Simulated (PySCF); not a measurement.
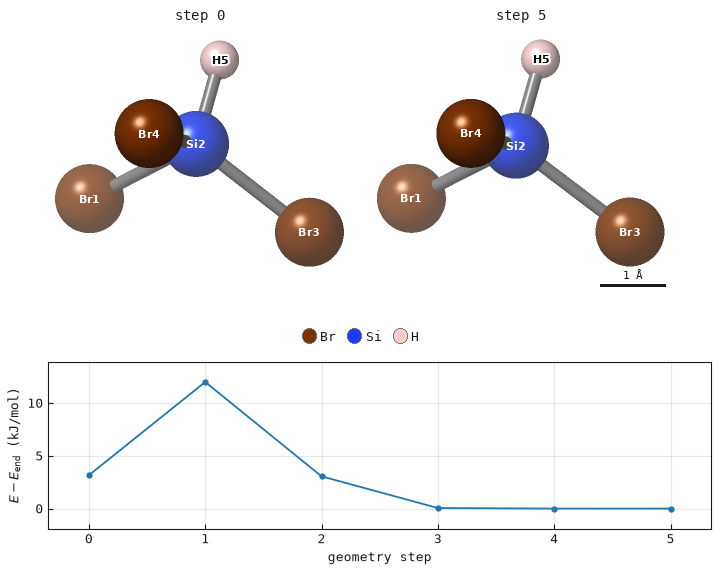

First and last geometry of a relaxation of SiHBr3, with the history of the run. Style: ball-and-stick. Shown from a free direction.

The start comes from GFN2-xTB. Its atoms were then displaced at random by about 0.01 Å.

These are results of PySCF, PBE0-D3(BJ)/def2-SVP geometry optimisation, gas phase, not measurements. 

### What do the curves and the structures tell?

It converged. Over 5 geometry steps the energy falls by 3.16 kJ/mol. The atom that moves furthest after the best rigid fit is Si2 (0.032 Å). Largest moves by element: Si 0.032 Å, H 0.018 Å, Br 0.015 Å. Among the contacts that change: Si2–H5 1.432 → 1.479 Å, Br1–Si2 2.236 → 2.206 Å, Si2–Br3 2.218 → 2.208 Å.

```csv
step,"E − E(0), kJ/mol"
0,0.00
1,8.83
2,-0.10
3,-3.11
4,-3.16
5,-3.16
```

Run time: the PBE0-D3(BJ)/def2-SVP geometry optimisation behind this (5 atoms in its input) took 1.7 min on one thread of AMD EPYC 7R43, with a peak memory of 0.51 GiB. The host was shared with other jobs, which can slow a run.
